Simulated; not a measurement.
**GaClO: geometry relaxation**

System: GaClO.
Method: wB97X-V/def2-SVP, RKS.

Figures and captions count atoms from 1; the log counts them from 0 in places.

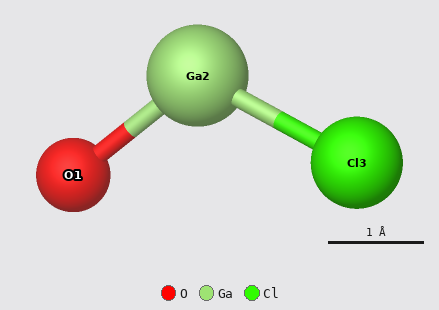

The starting structure (ball-and-stick view, seen at a tilt; atoms are numbered from 1 in the order of the input). Sticks mark near contacts. Bond lengths as drawn: Cl–Ga 2.11 Å and Ga–O 1.79 Å.

**Key numbers**

| quantity | value |
| --- | --- |
| outcome | converged |
| total energy | −2459.563261 hartree |
| basis functions | 64 |
| largest force | 0.007 eV/Å |
| SCF solution under orbital rotations | stable |
| dipole moment | 3.27 D |
| hardware | 1 thread of Arm Neoverse V2, 24 GiB of memory available, shared host |
| wall time | 33 s |
| peak memory | 0.17 GiB |

**Input file**
```yaml
crystal:
  periodic: [false, false, false]
  atoms:
    - {symbol: O, position_ang: [0.746300, 1.055700, 1.312100]}
    - {symbol: Ga, position_ang: [0.035800, 0.016900, 0.034200]}
    - {symbol: Cl, position_ang: [0.760400, -1.952900, -0.180900]}
basis:
  gaussian: {orbitals: def2-SVP}
relax: {}
hamiltonian: {xc: {name: wB97X-V}}
```

Launched with:
```bash
dft run in.yaml --threads 1 --pin off --max-ram 3480MiB --events-out events.jsonl --progress --plain --runs-dir runs
```

**The program's output**
```
The last accepted step is kept in runs//last_step.txt (removed where the run ends without a failure and the disk answers)
Functional definition: wB97X-V
  name "wB97X-V"
  parameter omega = 0.3/bohr
  parameter cx = 0.167
  parameter cx1 = 0.603
  parameter cx2 = 1.194
  parameter css0 = 0.556
  parameter css1 = -0.257
  parameter cos0 = 1.219
  parameter cos1 = -1.850
  parameter b = 6.0
  parameter c = 0.01
  exchange = spin_sum(e_x_unif_sr(omega)*poly(b97_u_x, 1 - cx, cx1, cx2)) + cx*exact_x_sr(omega) + exact_x_lr(omega)
  correlation = spin_sum(e_c_pw_same_spin*poly(b97_u_same, css0, css1))
      + integral(e_c_pw_opposite_spin*poly(b97_u_opposite, cos0, cos1)) + vv10(b, c)
643 factors; integrals over basis functions are off by at most 3.8e-4 eV
168 factors; integrals over basis functions are off by at most 2.9e-6 eV
mean field evaluation 1: about -66916.5726 eV, gradient 6.6e1 eV
mean field evaluation 2: about -66829.7777 eV, gradient 1.8e2 eV
mean field evaluation 4: about -66926.6269 eV, gradient 1.0e1 eV
mean field evaluation 8: about -66926.8141 eV, gradient 1.2e-1 eV
mean field evaluation 16: about -66926.8189 eV, gradient 4.0e-4 eV
mean field -66926.81885459 eV, -2459.5152282791 hartree, gradient 4.3e-5 eV, S^2 0.000000; 0 other end points of the search recorded, 0 dependent functions left out
the calculation of the forces begins
reference -66926.81885313 eV, -2459.5152282254 hartree; 28, 28 occupied and 36, 36 virtual orbitals, 643 factors
relax step   1: F+E_penalty+E_count = -66926.81885459 eV  Δ(F+E_penalty+E_count) = +0.000e0 eV  max|allowed force component| = 3.338e0 eV/Å  Δτ_max = 0.0000 Å  (38 SCF iters, accepted)
these checks for a lower state are left out or cut short: starts, cluster_reference, orbital_swaps, neighbouring_geometries, increment
643 factors; integrals over basis functions are off by at most 3.9e-4 eV
168 factors; integrals over basis functions are off by at most 3.0e-6 eV
mean field -66927.45471456 eV, -2459.5385957019 hartree, gradient 1.8e-5 eV, S^2 0.000000; 0 other end points of the search recorded, 0 dependent functions left out
the calculation of the forces begins
reference -66927.45471310 eV, -2459.5385956481 hartree; 28, 28 occupied and 36, 36 virtual orbitals, 643 factors
relax step   2: F+E_penalty+E_count = -66927.45471456 eV  Δ(F+E_penalty+E_count) = -6.359e-1 eV  max|allowed force component| = 2.555e0 eV/Å  Δτ_max = 0.1948 Å  (45 SCF iters, accepted)
these checks for a lower state are left out or cut short: starts, cluster_reference, orbital_swaps, neighbouring_geometries, increment
643 factors; integrals over basis functions are off by at most 3.2e-4 eV
168 factors; integrals over basis functions are off by at most 2.9e-6 eV
mean field evaluation 32: about -66927.4851 eV, gradient 1.7e1 eV
mean field -66927.91395151 eV, -2459.5554723487 hartree, gradient 8.8e-5 eV, S^2 0.000000; 0 other end points of the search recorded, 0 dependent functions left out
the calculation of the forces begins
reference -66927.91395004 eV, -2459.5554722945 hartree; 28, 28 occupied and 36, 36 virtual orbitals, 643 factors
relax step   3: F+E_penalty+E_count = -66927.91395151 eV  Δ(F+E_penalty+E_count) = -4.592e-1 eV  max|allowed force component| = 1.274e0 eV/Å  Δτ_max = 0.1975 Å  (39 SCF iters, accepted)
these checks for a lower state are left out or cut short: starts, cluster_reference, orbital_swaps, neighbouring_geometries, increment
643 factors; integrals over basis functions are off by at most 3.8e-4 eV
168 factors; integrals over basis functions are off by at most 2.7e-6 eV
mean field -66928.10837726 eV, -2459.5626173632 hartree, gradient 7.3e-5 eV, S^2 0.000000; 0 other end points of the search recorded, 0 dependent functions left out
the calculation of the forces begins
reference -66928.10837578 eV, -2459.5626173088 hartree; 28, 28 occupied and 36, 36 virtual orbitals, 643 factors
relax step   4: F+E_penalty+E_count = -66928.10837726 eV  Δ(F+E_penalty+E_count) = -1.944e-1 eV  max|allowed force component| = 5.186e-1 eV/Å  Δτ_max = 0.2000 Å  (38 SCF iters, accepted)
these checks for a lower state are left out or cut short: starts, cluster_reference, orbital_swaps, neighbouring_geometries, increment
643 factors; integrals over basis functions are off by at most 3.9e-4 eV
168 factors; integrals over basis functions are off by at most 2.7e-6 eV
mean field -66928.12588383 eV, -2459.5632607178 hartree, gradient 2.5e-5 eV, S^2 0.000000; 0 other end points of the search recorded, 0 dependent functions left out
the calculation of the forces begins
reference -66928.12588235 eV, -2459.5632606633 hartree; 28, 28 occupied and 36, 36 virtual orbitals, 643 factors
relax step   5: F+E_penalty+E_count = -66928.12588383 eV  Δ(F+E_penalty+E_count) = -1.751e-2 eV  max|allowed force component| = 2.398e-2 eV/Å  Δτ_max = 0.0680 Å  (35 SCF iters, accepted)
these checks for a lower state are left out or cut short: starts, cluster_reference, orbital_swaps, neighbouring_geometries, increment
643 factors; integrals over basis functions are off by at most 3.9e-4 eV
168 factors; integrals over basis functions are off by at most 2.7e-6 eV
mean field -66928.12590634 eV, -2459.5632615450 hartree, gradient 5.4e-5 eV, S^2 0.000000; 0 other end points of the search recorded, 0 dependent functions left out
the calculation of the forces begins
reference -66928.12590486 eV, -2459.5632614905 hartree; 28, 28 occupied and 36, 36 virtual orbitals, 643 factors
relax step   6: F+E_penalty+E_count = -66928.12590634 eV  Δ(F+E_penalty+E_count) = -2.251e-5 eV  max|allowed force component| = 5.703e-3 eV/Å  Δτ_max = 0.0040 Å  (33 SCF iters, accepted)
643 factors; integrals over basis functions are off by at most 3.9e-4 eV
168 factors; integrals over basis functions are off by at most 2.7e-6 eV
mean field evaluation 64: about -66927.9166 eV, gradient 8.9e0 eV
```

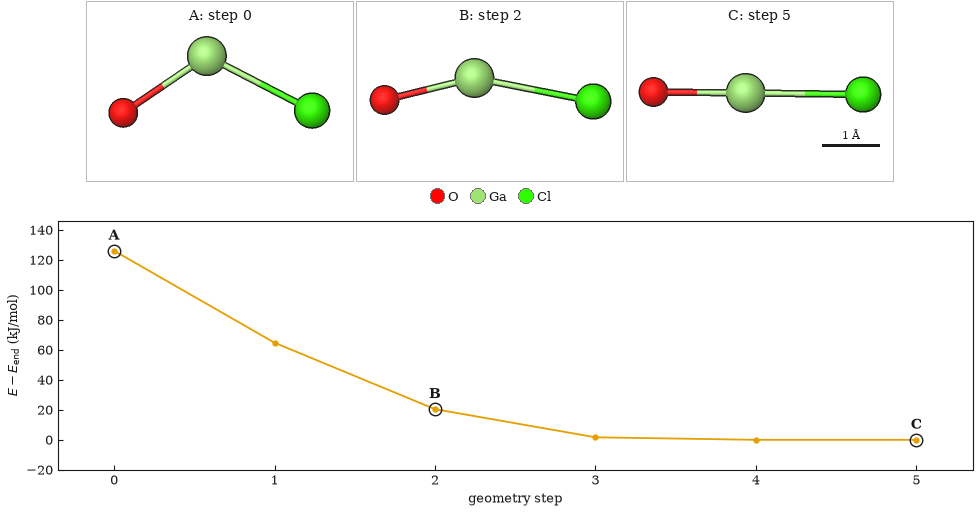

Frames of the relaxation (ball-and-stick view, seen at a tilt) above the curves, on which the letters mark them (the first geometry is step 0 here and step 1 in the log).

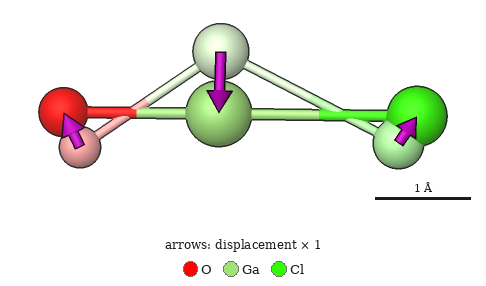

Start (faint) and end (solid) with the displacements as pink arrows, at true length (ball-and-stick view, seen at a tilt). The two geometries are laid on each other by the best rigid fit. The energy falls by 126.1 kJ/mol in 5 geometry steps. Largest force component: 3.3 eV/Å at the start, 0.0057 eV/Å at the end. The atom that moves furthest after the best rigid fit is Ga2 (0.66 Å). Largest moves by element: Ga 0.66 Å, O 0.41 Å, Cl 0.35 Å. Distances before and after: O1–Ga2 1.794 → 1.639 Å, Ga2–Cl3 2.110 → 2.091 Å. Among the angles that change: O1–Ga2–Cl3 118.5° → 179.8°. (Atoms are counted from 1 in the order of the input.)

```
mean field -66928.12590634 eV, -2459.5632615450 hartree, gradient 5.4e-5 eV, S^2 0.000000; 1 other end points of the search recorded, 0 dependent functions left out
the calculation of the forces begins
reference -66928.12590486 eV, -2459.5632614905 hartree; 28, 28 occupied and 36, 36 virtual orbitals, 643 factors
Total energy: -66928.12590486 eV, -2459.5632614905 hartree
Atom 0 at     0.469032     1.324690     1.151431 Å, force     0.002569     0.001806     0.003643 eV/Å
Atom 1 at     0.511790    -0.157916     0.453860 Å, force    -0.004778     0.003897    -0.003139 eV/Å
Atom 2 at     0.561678    -2.047074    -0.439891 Å, force     0.002209    -0.005703    -0.000505 eV/Å
Dipole moment:     0.018566    -0.616837    -0.289395 e Å
```

**Trajectory as extended XYZ (Å, eV, eV/Å), 6 frames, from step=1 to step=6**
```
3
Properties=species:S:1:pos:R:3:forces:R:3 step=1 energy=-66926.81886
O     0.7463    1.0557    1.3121   -1.9362  -1.2340  -2.6820
Ga    0.0358    0.0169    0.0342    2.3696   1.6216   3.3382
Cl    0.7604   -1.9529   -0.1809   -0.4334  -0.3876  -0.6562
3
Properties=species:S:1:pos:R:3:forces:R:3 step=2 energy=-66927.45471
O     0.6629    1.2000    1.2955   -1.2932  -1.6820  -2.2213
Ga    0.1766   -0.0331    0.1592    1.7695   1.3353   2.5552
Cl    0.7031   -2.0472   -0.2893   -0.4763   0.3468  -0.3339
3
Properties=species:S:1:pos:R:3:forces:R:3 step=3 energy=-66927.91395
O     0.5787    1.2624    1.2371   -0.3290   0.2903  -0.2052
Ga    0.3169   -0.0589    0.2957    0.7416  -1.2737   0.1519
Cl    0.6469   -2.0838   -0.3674   -0.4126   0.9835   0.0532
3
Properties=species:S:1:pos:R:3:forces:R:3 step=4 energy=-66928.10838
O     0.4991    1.3079    1.1751   -0.1047  -0.1702  -0.1969
Ga    0.4602   -0.1452    0.4053    0.1588   0.5186   0.4292
Cl    0.5832   -2.0430   -0.4149   -0.0541  -0.3484  -0.2323
3
Properties=species:S:1:pos:R:3:forces:R:3 step=5 energy=-66928.12588
O     0.4707    1.3236    1.1527   -0.0032   0.0115   0.0023
Ga    0.5089   -0.1571    0.4512    0.0049   0.0125   0.0115
Cl    0.5629   -2.0468   -0.4385   -0.0016  -0.0240  -0.0138
3
Properties=species:S:1:pos:R:3:forces:R:3 step=6 energy=-66928.12591
O     0.4690    1.3247    1.1514    0.0026   0.0018   0.0036
Ga    0.5118   -0.1579    0.4539   -0.0048   0.0039  -0.0031
Cl    0.5617   -2.0471   -0.4399    0.0022  -0.0057  -0.0005
```

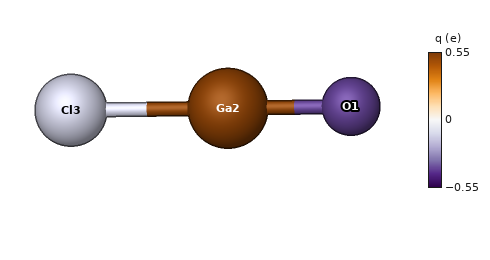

Mulliken charges, as the colour of each atom (ball-and-stick view, seen on its broad side; atoms are numbered from 1 in the order of the input). By element: O −0.40, Ga +0.52 and Cl −0.12 e.
